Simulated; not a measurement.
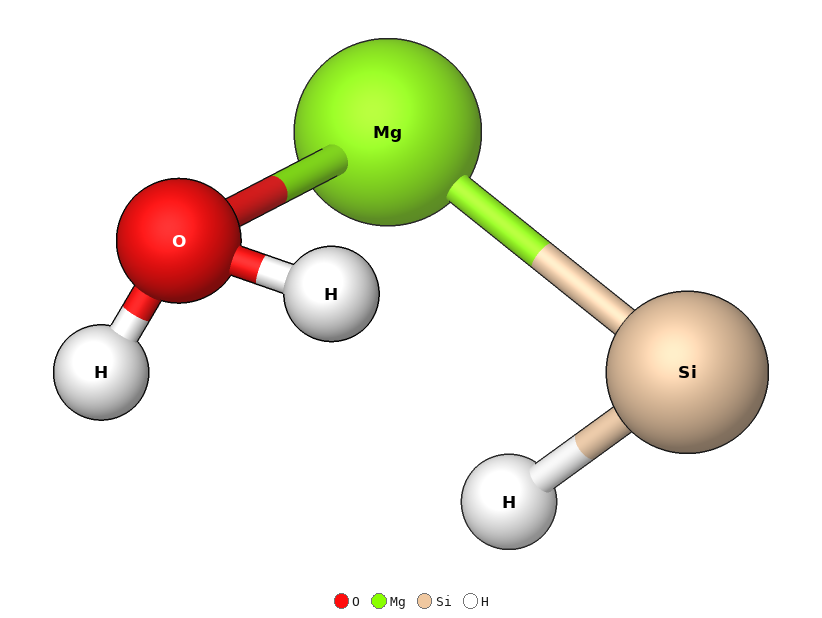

Charge −1, singlet. The geometry was computed by an optimisation with PBE0-D4/def2-TZVPD. No frequency run is at hand to confirm it as a minimum. Properties computed with RHF-CCSD(T), frozen core/def2-TZVPPD.

Computed properties:

The species is H₃MgOSi⁻.
- T1 diagnostic: 0.053

Timing: the CCSD(T)/def2-TZVPPD run behind this (6 atoms in its input) took 55 s on 2 threads of Intel Xeon Platinum 8259CL. The host was shared with other jobs. The program was a development build.
